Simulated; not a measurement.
# Geometry relaxation, with input and output: K₂Zr₄Al₄W (part 1 of 3)

The run: geometry relaxation of K₂Zr₄Al₄W (F-43m, 11 atoms in the cell). Method and program: DFT PBE, scalar-relativistic, plane waves, PAW, spin-polarised.

The structure was made by a generator, so it may or may not be a known phase. Figures and captions count atoms from 1; the log counts them from 0 in places.

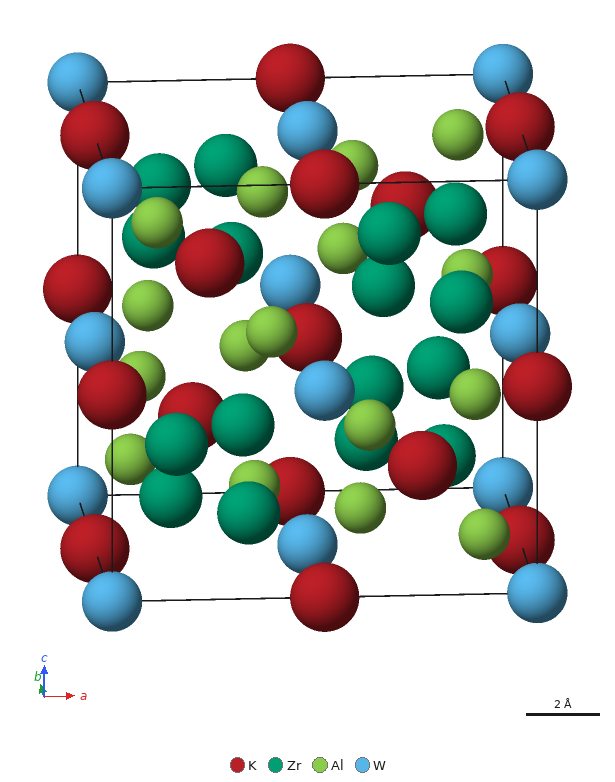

*The input geometry (spheres-only view of the cell 4 times as large as that of the calculation, set on its symmetry axes, seen at an oblique angle). An atom can appear more than once, as a periodic image.*

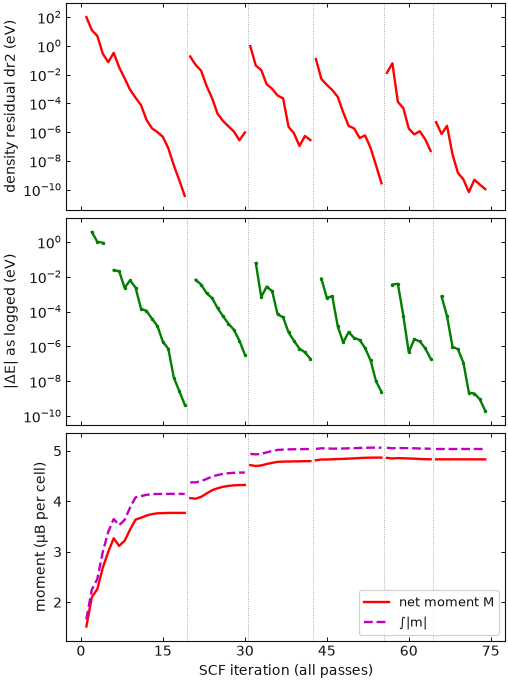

*Convergence of the self-consistent field: density residual dr2, size of the energy change and magnetic moment against the SCF iteration. The dotted lines part the SCF passes of the relaxation: geometry steps, rejected trials and re-solves on a re-selected basis.*

The 6 passes take 9 to 19 iterations each, 74 in all. The net moment goes from 1.5 to 4.8 μB per cell.

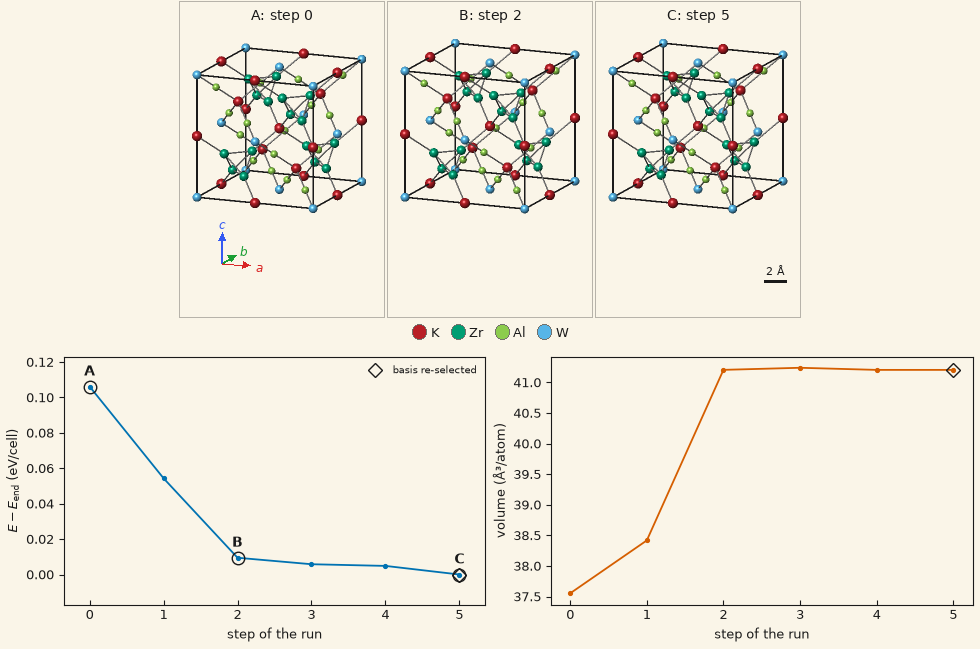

*Frames of the relaxation (ball-and-stick view of the cell 4 times as large as that of the calculation, set on its symmetry axes, seen slightly off an axis) above the curves, on which the letters mark them (the first geometry is step 0 here and step 1 in the log).*

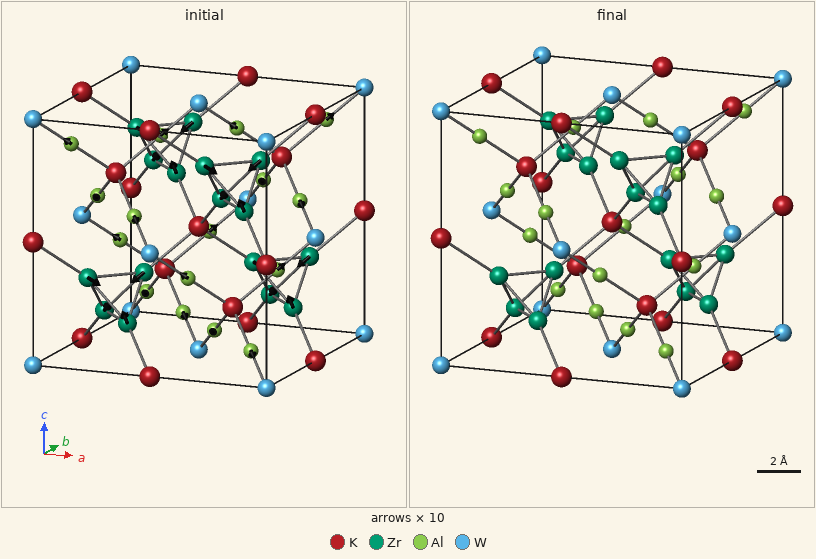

*Before (left) and after (right) the relaxation, at one scale (ball-and-stick view of the cell 4 times as large as that of the calculation, set on its symmetry axes, seen slightly off an axis). The black arrows give the displacements (without the part carried along by the change of the cell), magnified 10 times.*

After 4 geometry steps the energy has fallen by 0.101 eV per cell of the calculation. Largest force component: 0.2 eV/Å at the start, 0.0075 eV/Å at the end. Pressure: 0.27 GPa at the start and 0.01 GPa at the end. The largest moves relative to the cell, 0.081 Å, are those of Zr3, Zr4, Zr5 and Zr6. Largest moves by element: Zr 0.081 Å, Al 0.053 Å. K and W stay in place. Cell: a = b = c 11.822 → 12.194 Å (+3.1 %). Volume +9.7 %. Among the contacts that change: K1–Zr3 3.383 → 3.570 Å, K2–Al10 2.760 → 2.899 Å, Zr3–Zr4 2.835 → 2.792 Å, Al10–W11 2.359 → 2.381 Å. The space group stays F-43m (No. 216). A last SCF at the same geometry on a re-selected plane-wave basis shifts the energy by −4.9 meV per cell of the calculation. (Atoms are counted from 1 in the order of the input.)

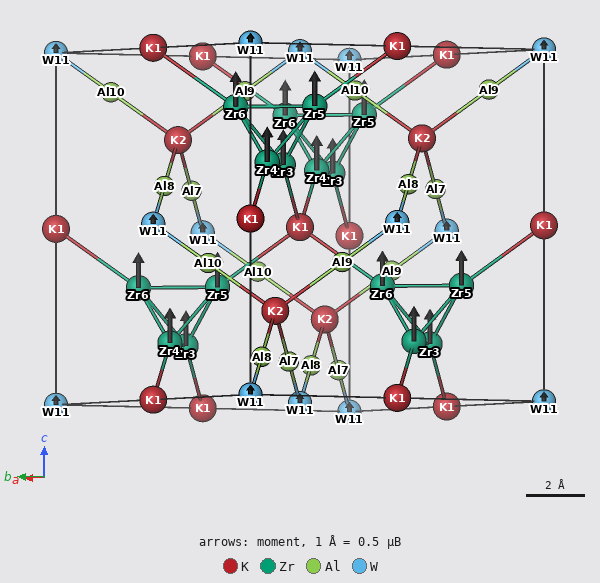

*Magnetic moments of the sites as black arrows (ball-and-stick view of the cell 4 times as large as that of the calculation, set on its symmetry axes, seen at an oblique angle; atoms are numbered from 1 in the order of the input); small moments hardly show. The run is collinear, so the axis drawn is arbitrary.*

Site moments: all 4 Zr atoms (0.62 μB); W11 (0.17 μB). They are counted near the atoms and needn't add up to the moment of the cell.

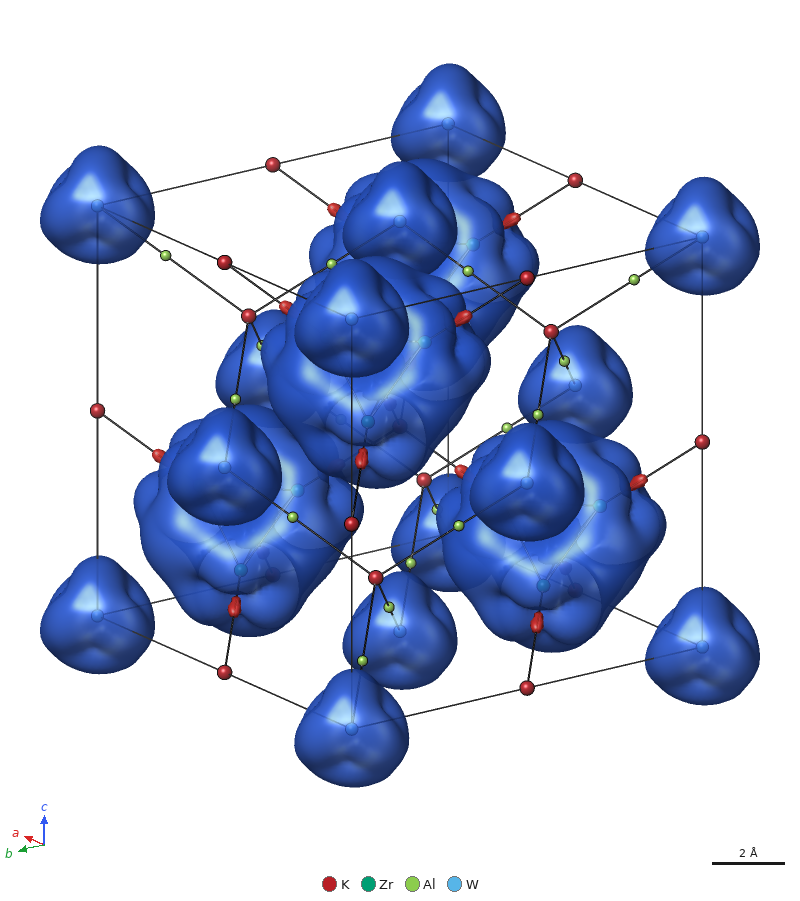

*Isosurfaces of the spin density at +0.006 (blue) and −0.006 e/Å³ (red), seen at an oblique angle. Sticks mark near contacts. The outline is the cell set on symmetry axes.*

The cell of the calculation (11 atoms) carries 4.8 μB net. Core electrons are frozen (PAW), so the fields are smoothed inside the atomic spheres.

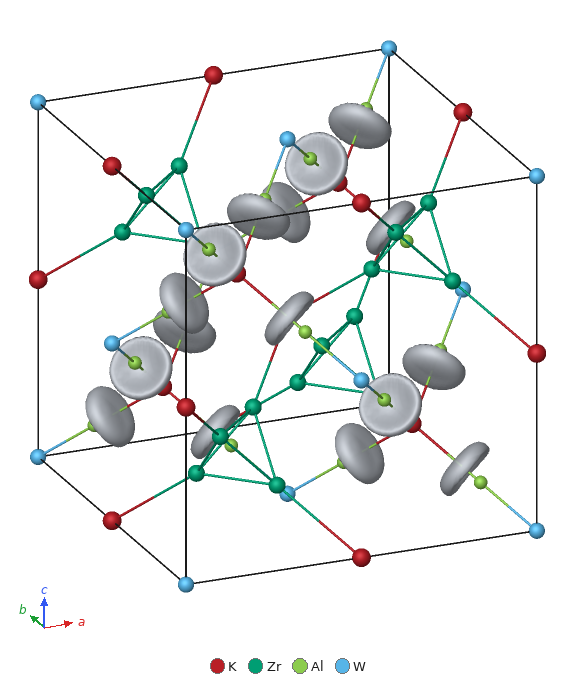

*Isosurface of the electron localisation function at 0.85 (grey), seen at an oblique angle. Only the valence region is drawn (cores and ρ < 0.01 e/Å³ removed). Sticks mark near contacts. The outline is the cell set on symmetry axes.*

The ELF exceeds this value in 16 lobes of the valence shell of Al pointing towards K, counted in one cell of 44 atoms.  Values along the shortest contacts: Al–W (2.38 Å): the ELF is about 0.55 at the midpoint (no localised pair between them). Zr–Zr (2.79 Å): the ELF is about 0.30 at the midpoint; no shared electron pair.

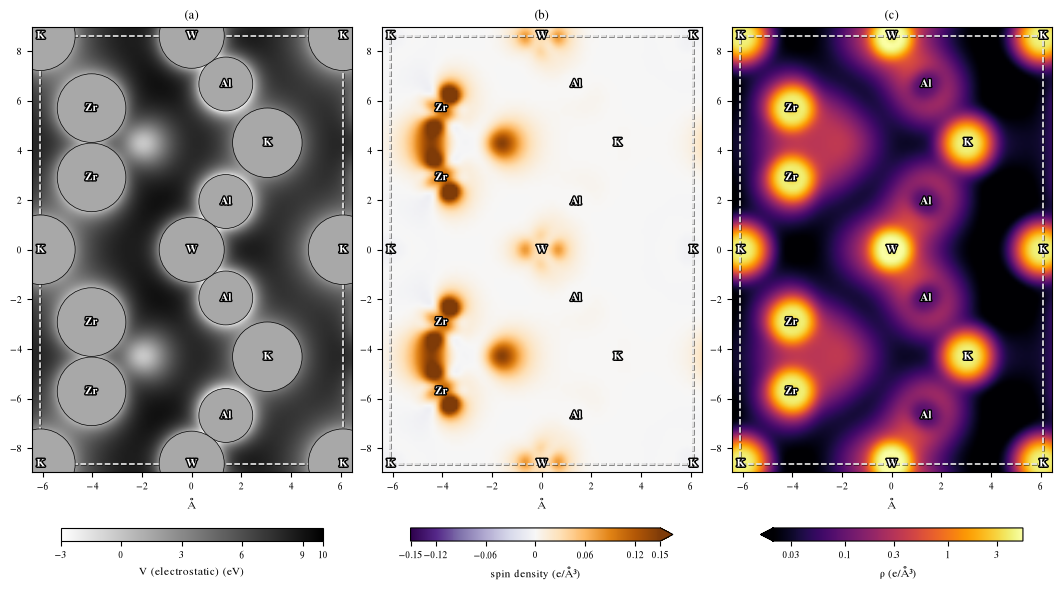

*(a) electrostatic potential (local pseudopotential plus Hartree) felt by an electron; (b) magnetisation density (up minus down); (c) valence electron density on the (011) plane of the conventional cell. Grey discs, where drawn, cover atomic cores.*

Atoms in the plane: K, Zr, Al and W. Al–W (2.38 Å): ρ is about 0.58 e/Å³ halfway. Zr–Zr (2.79 Å): ρ at the midpoint is about 0.34 e/Å³. K–Al (2.90 Å): the density is about 0.14 e/Å³ at the midpoint. K–Zr (3.57 Å): ρ at the midpoint is about 0.05 e/Å³. Away from the nuclei the density in this plane falls to 0.01 e/Å³ at its lowest. The cell of the calculation (11 atoms) carries 4.8 μB net. Outside the cores the potential energy rises away from the atoms and is highest about 2.4 Å from the nearest atoms; outside the discs it spans about 11 eV, and its zero is arbitrary.

These pictures come from the run below.

## The input
```yaml
crystal:
  lattice:
    - [0.0, 5.9111019944, 5.9111019944]
    - [5.9111019944, 0.0, 5.9111019944]
    - [5.9111019944, 5.9111019944, 0.0]
  atoms:
    - { symbol: K, position: [0.5, 0.5, 0.5] }
    - { symbol: K, position: [0.25, 0.25, 0.25] }
    - { symbol: Zr, position: [0.6652057203, 0.0043828391, 0.6652057203], spin: 0.61 }
    - { symbol: Zr, position: [0.6652057203, 0.6652057203, 0.6652057203], spin: 0.61 }
    - { symbol: Zr, position: [0.0043828391, 0.6652057203, 0.6652057203], spin: 0.61 }
    - { symbol: Zr, position: [0.6652057203, 0.6652057203, 0.0043828391], spin: 0.61 }
    - { symbol: Al, position: [0.1152246937, 0.6543259189, 0.1152246937] }
    - { symbol: Al, position: [0.1152246937, 0.1152246937, 0.1152246937] }
    - { symbol: Al, position: [0.6543259189, 0.1152246937, 0.1152246937] }
    - { symbol: Al, position: [0.1152246937, 0.1152246937, 0.6543259189] }
    - { symbol: W, position: [0.0, 0.0, 0.0] }
basis:
  ecutwfc: 420
kpoints:
  mp_grid: { grid: [6, 6, 6] }
hamiltonian:
  xc: pbe
scf:
  occupations: { method: gaussian, width: 0.1 }
output:
  forces: true
  stress: true
  eigenvalues: true
  populations: true
  write_density: true
  write_potential: true
  elf: true
  volumetric_format: npy
magnetization:
  spin_polarized: true
relax:
  adjacent_minimum: "off"
  f_tol: 0.01
  max_steps: 80
  cell: { stress_tol: 0.05 }
```

Launch command:
```bash
dft run input.yaml --threads 1 --pin off --max-ram 2560MiB --backend cpu --events-out ev --progress --plain --runs-dir out
```

## Log
```
Engine: dft, x86_64-unknown-linux-gnu
Pseudopotentials: kind: paw
Pseudopotential: K, paw, valence charge 9, recommended cutoff 420 eV (normal), K.paw
Pseudopotential: Zr, paw, valence charge 12, recommended cutoff 420 eV (normal), Zr.paw
Pseudopotential: Al, paw, valence charge 3, recommended cutoff 420 eV (normal), Al.paw
Pseudopotential: W, paw, valence charge 14, recommended cutoff 420 eV (normal), W.paw
Functional definition: PBE
  parameter kappa = 0.804
  parameter beta = 0.06672455060314922
  exchange = pbe_x(kappa = kappa, mu = beta*pi^2/3)
  correlation = pbe_c(beta = beta)
Crystal: 11 atoms, lattice volume = 413.081 Å³
Basis set: ecut = 420 eV, 7991 PW (Γ), exchange–correlation on 120×120×120 points (8 copies of the dense FFT grid, shifted against one another)
Bands: 59, of which v1, the nominal top of the filled ones, is band 46 counted from 1 (45 counted from 0)
Symmetry: 24 space group operations
Space group: F-43m (ITA 216), of the structure as read, at distance tolerance 7.4e-5 Å
Magnetic group: BNS 216.74 (UNI 1576), of the structure as read, at distance tolerance 7.4e-5 Å
k-points: 16 of 216 (time reversal used)
Non-local potential: K, projectors of the file, l = 0: 3, l = 1: 2, l = 2: 2
Non-local potential: Zr, projectors of the file, l = 0: 3, l = 1: 2, l = 2: 2, l = 3: 2
Non-local potential: Al, projectors of the file, l = 0: 2, l = 1: 2, l = 2: 1
Non-local potential: W, projectors of the file, l = 0: 3, l = 1: 2, l = 2: 2, l = 3: 1
PAW form: soft (Blöchl's): semilocal exchange-correlation on the pseudo side does not see the compensation charge
PAW one-centre angular grid: K, 110 points (default); XC on 64 Gauss nodes
PAW one-centre angular grid: Zr, 590 points (default); XC on 64 Gauss nodes
PAW one-centre angular grid: Al, 110 points (default); XC on 64 Gauss nodes
PAW one-centre angular grid: W, 590 points (default); XC on 64 Gauss nodes
Initial density: superposition of atomic densities (chi_scale 0.1, normalization cell, long waves kept (reshape's long-wave potential 0.02 eV rms))
Starting moments: Σ|m| = 2.44 μB on 4 of 11 sites
Initial wavefunctions: pseudopotential atomic-orbital guess
Functional: x = pbe(κ = 0.804, μ = 0.2195149727645171), c = pbe(β = 0.06672455060314922)
```

Time and hardware: the PBE cell relaxation behind this (11 atoms in its input) took 4.2 min (wall time) on one thread of AMD EPYC 9R45 (Zen 5), with a peak memory of 1.2 GiB. The host was shared, so the time is rough. The program was a development build.
